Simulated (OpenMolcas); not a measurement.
Run report: NH (charge +1), single-point calculation

NH (imidogen cation), charge +1, multiplicity 2, SMILES [NH+], computed with NEVPT2/6-31G** (OpenMolcas 26.06).

The geometry comes from this level: GFN2-xTB.

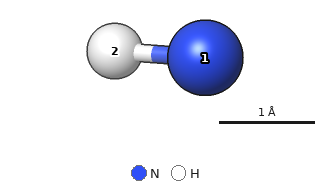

Figure 1. The structure as given in the input (ball-and-stick view, seen at a tilt; atoms are numbered from 1 in the order of the input). Bond lengths as drawn: H–N 1.09 Å.

## Input
```
* HN NEVPT2
>>> EXPORT MOLCAS_PRINT=2

&GATEWAY
  BasLib
  $CurrDir
  Coord
  2
  angstrom
  N        0.000000       0.000000       0.000000
  H        0.000000       0.000000       1.092650
  Basis
  6-31Gss
  Group
  NoSym

&SEWARD

&RASSCF
  FileOrb
  $CurrDir/step2.RasOrb
  Spin
  2
  Nactel
  5 0 0
  Inactive
  1
  Ras2
  5
  OrbListing
  Nothing
  OrbAppear
  Compact

&CASPT2
  SC-NEVPT2
  Frozen
  1
```

Hardware: 1 thread of Intel Xeon (Granite Rapids), 64 GiB of memory available, shared host.

Command:
```bash
export MOLCAS_MEM=1860
pymolcas step5.input > step5.log
```

## The program's output
```
--- Start Module: gateway ---

                                              &GATEWAY

                       available to each process: 1.9 GB of memory, 1 thread

 Basis Set     1 Label: N.6-31GSS
 Basis set is read from library:.
 basistype.tbl is not found

 Basis Set     2 Label: H.6-31GSS
 Basis set is read from library:.
 basistype.tbl is not found

++    Symmetry information:
      ---------------------

                    Character Table for C1

                             E
                    a        1  x, y, xy, Rz, z, xz, Ry, yz, Rx, I
--

++    Basis set information:
      ----------------------

      Basis set label: N.6-31GSS.........

      Electronic valence basis set:
      ------------------
      Associated Effective Charge   7.000000 au
      Associated Actual Charge      7.000000 au
      Nuclear Model: Point charge

      Shell  nPrim  nBasis  Cartesian Spherical Contaminant
         s      10       3        X
         p       4       2        X
         d       1       1                 X

      Basis set label: H.6-31GSS.........

      Electronic valence basis set:
      ------------------
      Associated Effective Charge   1.000000 au
      Associated Actual Charge      1.000000 au
      Nuclear Model: Point charge

      Shell  nPrim  nBasis  Cartesian Spherical Contaminant
         s       4       2        X
         p       1       1        X
--

++    Molecular structure info:
      -------------------------

                    ************************************************
                    **** Cartesian Coordinates / bohr, angstrom ****
                    ************************************************

     Center  Label                x              y              z                     x              y              z
        1      N1               0.000000       0.000000       0.000000              0.000000       0.000000       0.000000
        2      H2               0.000000       0.000000       2.064809              0.000000       0.000000       1.092650
--

            Nuclear Potential Energy              3.39014366 au

--- Stop Module: gateway /rc=_RC_ALL_IS_WELL_ ---

--- Start Module: seward ---

                                              &SEWARD

                       available to each process: 1.9 GB of memory, 1 thread

               SEWARD will generate:
                  Multipole Moment integrals up to order  2
                  Kinetic Energy integrals
                  Nuclear Attraction integrals (point charge)
                  One-Electron Hamiltonian integrals
                  Velocity integrals
                  Orbital angular momentum around (  0.0000   0.0000   0.1386 )
                  Velocity quadrupole around (  0.0000   0.0000   0.1386 )
                  Two-Electron Repulsion integrals

                   Integrals are discarded if absolute value <: 1.00E-14
                   Integral cutoff threshold is set to       <: 1.00E-16

            Nuclear Potential Energy              3.39014366 au

      Basis set specifications :
      Symmetry species         a
      Basis functions           19

--- Stop Module: seward /rc=_RC_ALL_IS_WELL_ ---

--- Start Module: rasscf ---

                                              &RASSCF

                       available to each process: 1.9 GB of memory, 1 thread

      Header of the ONEINT file:
      --------------------------

      OrdInt status: non-squared

      Cartesian coordinates in angstrom:
      -----------------------------------------------------
      No.  Label        X            Y            Z
      -----------------------------------------------------
       1   N1         0.00000000   0.00000000   0.00000000
       2   H2         0.00000000   0.00000000   1.09265000
      -----------------------------------------------------
      Nuclear repulsion energy =    3.39014366

++    Wave function specifications:
      -----------------------------

      Number of closed shell electrons           2
      Number of electrons in active shells       5
      Max number of holes in RAS1 space          0
      Max nr of electrons in RAS3 space          0
      Number of inactive orbitals                1
      Number of active orbitals                  5
      Number of secondary orbitals              13
      Spin quantum number                      0.5
      State symmetry                             1
--

++    Orbital specifications:
      -----------------------

      Symmetry species                           1
                                                 a
      Frozen orbitals                            0
      Inactive orbitals                          1
      Active orbitals                            5
      RAS1 orbitals                              0
      RAS2 orbitals                              5
      RAS3 orbitals                              0
      Secondary orbitals                        13
      Deleted orbitals                           0
      Number of basis functions                 19
--

++    CI expansion specifications:
      ----------------------------

      Number of CSFs                            75
      Number of determinants                   100
      Number of root(s) required                 1
      Root chosen for geometry opt.              1
      CI root used                               1

      highest root included in the CI            1
      max. size of the explicit Hamiltonian     75
--

++    Optimization specifications:
      ----------------------------

      RASSCF algorithm: Conventional
      Maximum number of macro iterations       200
      Maximum number of SX iterations          100
      Threshold for RASSCF energy            1.000E-08
      Threshold for max MO rotation          1.000E-01
      Threshold for max BLB element          1.000E-04
      Level shift parameter                  5.000E-01
      Make Quasi-Newton update
--

      The MO-coefficients are taken from the file:
      step2.RasOrb
      Title: RASSCF average (pseudo-natural) orbitals

      Total molecular charge    1.00

      ************************************************************************************************************************
      *                                            Wave function control section                                             *
      ************************************************************************************************************************

                                         RASSCF iterations: Energy and convergence statistics
                                         ----------------------------------------------------

          iter iter root      energy       change     param      element    value   shift minimum  type update hh:mm:ss
 Nr of preliminary CI iterations:   1
        1   1    3    1   -54.53360879    0.00E+00  -4.75E-06    3  14 1  2.30E-06   0.00   0.00    SX    NO    0:00:00
        2   1    2    1   -54.53360879   -1.55E-11   2.08E-06    2  14 1  4.74E-07   0.00   0.00    SX    NO    0:00:00
        3   1    2    1   -54.53360879   -2.60E-12  -9.17E-07    2   7 1 -2.02E-07   0.00   0.00    SX    NO    0:00:00
        4   1    2    1   -54.53360879   -5.40E-13  -4.09E-07    2   7 1 -8.80E-08   0.00   0.00    SX    NO    0:00:00
      Convergence after  4 iterations
        5   1    2    1   -54.53360879   -4.97E-14  -4.09E-07    2   7 1 -3.87E-08   0.00   0.00    SX    NO    0:00:00

      ************************************************************************************************************************
                                                      Wave function printout:
                       occupation of active orbitals, and spin coupling of open shells (u,d: Spin up or down)
      ************************************************************************************************************************

      Note: transformation to natural orbitals
      has been made, which may change the order of the CSFs.

      printout of CI-coefficients larger than  0.05 for root  1
      energy=     -54.533609
      conf/sym  11111     Coeff  Weight
             1  22u00  -0.97837 0.95722
            30  20u20  -0.16510 0.02726
            37  udu02   0.05497 0.00302
            41  02u02  -0.08130 0.00661

      Natural orbitals and occupation numbers for root  1
      sym 1:   1.978100   1.938288   1.000000   0.058781   0.024831

      ************************************************************************************************************************
      *                                                    Final results                                                     *
      ************************************************************************************************************************

++    Final optimization conditions:
      ------------------------------

      Average CI energy                             -54.53360879
      RASSCF energy for state  1                    -54.53360879
      Super-CI energy                                -0.00000000
      RASSCF energy change                           -0.00000000
      Max change in MO coefficients               4.448E-07
      Max non-diagonal density matrix element    -4.090E-07
      Maximum BLB matrix element                 -3.867E-08
      (orbital pair   2,   7 in symmetry   1)
      Norm of electronic gradient            8.429E-08
--

      Final state energy(ies):
      ------------------------

::    RASSCF root number  1 Total energy:    -54.53360879
      Von Neumann Entropy (Root   1) =  0.78770

      Mulliken population analysis for root number:  1
      -----------------------------------------------

++    Molecular charges:
      ------------------

      Mulliken charges per centre
      ---------------------------

                N1      H2
      Total    6.4387  0.5613

      N-E      0.5613  0.4387

      Total electronic charge=    7.000000

      Total            charge=    1.000000
--

      Expectation values of various properties for root number:  1
      -----------------------------------------------------------

++    Molecular properties:
      ---------------------

      Charge (e):
                      =    1.0000
      Dipole Moment (debye):
      Origin of the operator (angstrom)=    0.0000    0.0000    0.0734
                   X=  3.4736E-13               Y=  1.6831E-13               Z=  2.0552E+00           Total=  2.0552E+00
      Center of Charge (angstrom)
                     X=    0.00000000               Y=    0.00000000               Z=    0.50123977
      Quadrupole Moment (debye*angstrom):
      Origin of the operator (angstrom)=    0.0000    0.0000    0.0734
                  XX= -3.9040E+00              XY= -4.7641E-01              XZ=  1.7879E-13              YY= -4.3868E+00
                  YZ=  5.9850E-13              ZZ= -3.0089E+00
      In traceless form (debye*angstrom)
                  XX= -2.0621E-01              XY= -7.1462E-01              XZ=  2.6819E-13              YY= -9.3030E-01
                  YZ=  8.9775E-13              ZZ=  1.1365E+00
--

      Mulliken spin population analysis for root number:  1
      ---------------------------------------------------

++    Molecular charges:
      ------------------

      Mulliken spin population per centre
      ---------------------------

                N1      H2
      Total    1.0361 -0.0361

      Total electronic spin=    1.000000
--

      Average orbitals are written to the RASORB file
      Natural orbitals for root   1 are written to the RASORB.1 file
      Spin density orbitals for root   1 are written to the SPDORB.1 file

--- Stop Module: rasscf /rc=_RC_ALL_IS_WELL_ ---

--- Start Module: caspt2 ---

                                              &CASPT2

                       available to each process: 1.9 GB of memory, 1 thread

 ###############################################################################
 ###    WARNING: User changed nr of frozen orbitals.                         ###
 ###############################################################################

++    Wave function specifications:
      -----------------------------

      Number of closed shell electrons           0
      Number of electrons in active shells       5
      Max number of holes in RAS1 space          0
      Max number of electrons in RAS3 space      0
      Number of inactive orbitals                0
      Number of active orbitals                  5
      Number of secondary orbitals              13
      Spin quantum number                      0.5
      State symmetry                             1
      Number of CSFs                            75
      Number of CASSCF root(s) available         1
      NEVPT2 state passed to geometry opt.       1
      A file JOBMIX will be created
      This is a CASSCF or RASSCF reference function
--

++    Orbital specifications:
      -----------------------

      Symmetry species                           1
                                                 a
      Frozen orbitals                            1
      Inactive orbitals                          0
      Active orbitals                            5
      Secondary orbitals                        13
      Deleted orbitals                           0
      Number of basis functions                 19
--

++    NEVPT2 specifications:
      ----------------------

      Type of calculation                        SS-NEVPT2
      Internal contraction for energies          partially and strongly contracted
                                                 (PC-NEVPT2 and SC-NEVPT2)
      Denominator threshold for SC-NEVPT2        1.00E-09
      Fock operator                              state-specific
      0th-order Hamiltonian                      DYALL
      IPEA shift                                 0.00
      Real shift                                 0.00
      Imaginary shift                            0.00
      The input orbitals will be transformed to quasi-canonical
--

--------------------------------------------------------------------------------
 Estimated memory requirements:
  POLY3 :                   254030
  RHS:                      261773
  SIGMA :                   256500
  PRPCTL:                        0
 Available workspace:    232488466

++ NEVPT2 computation for group   1

********************************************************************************
 Multi-State initialization phase begins for group   1
--------------------------------------------------------------------------------
********************************************************************************
 Compute H0 matrices for state    1
--------------------------------------------------------------------------------
--------------------------------------------------------------------------------
 H0 matrices have been computed.

********************************************************************************
  NEVPT2 EQUATION SOLUTION
--------------------------------------------------------------------------------

  Total nr of NEVPT2 parameters:
   Before reduction:        3770
   After  reduction:        3211

 Variance of |WF0>:       0.2272354897
-----------------------------------------------------------------------------------------------------------------------------

  FINAL PC-NEVPT2 RESULT:

      Reference energy:         -54.5336087902
      E2 (Non-variational):      -0.0558484415
      E2 (Variational):          -0.0558484415
      Total energy:             -54.5894572317
      Residual norm:              0.0000000000
      Reference weight:           0.98487

      Contributions to the PC-NEVPT2 correlation energy
      Active & Virtual Only:         -0.0558484415
      One Inactive Excited:           0.0000000000
      Two Inactive Excited:           0.0000000000

  FINAL SC-NEVPT2 RESULT:

      Reference energy:         -54.5336087902
      E2 (Non-variational):      -0.0551392728
      E2 (Variational):          -0.0551392728
      Total energy:             -54.5887480630
      Residual norm:              0.0000000000
      Reference weight:           0.98556

      Contributions to the SC-NEVPT2 correlation energy
      Active & Virtual only:         -0.0551392728
      One Inactive Excited:           0.0000000000
      Two Inactive Excited:           0.0000000000

   (Skip denominator check etc. with SC-NEVPT2 wavefunction)

   (Skipping property calculation,
    use PROP keyword to activate)
--

  Total SC-NEVPT2 energies:
::    SC-NEVPT2 Root  1     Total energy:    -54.58874806

  A NEW JOBIPH FILE NAMED 'JOBMIX' IS PREPARED.
********************************************************************************
--- Stop Module: caspt2 /rc=_RC_ALL_IS_WELL_ ---

.##################.
.# Happy landing! #.
.##################.

    Timing: Wall=1.05 User=0.74 System=0.28
```

## Key numbers

| quantity | value |
| --- | --- |
| outcome | converged |
| total energy | −54.588748 hartree |
| basis functions | 19 |
| wall time | 1.2 s |
| peak memory | 0.37 GiB |
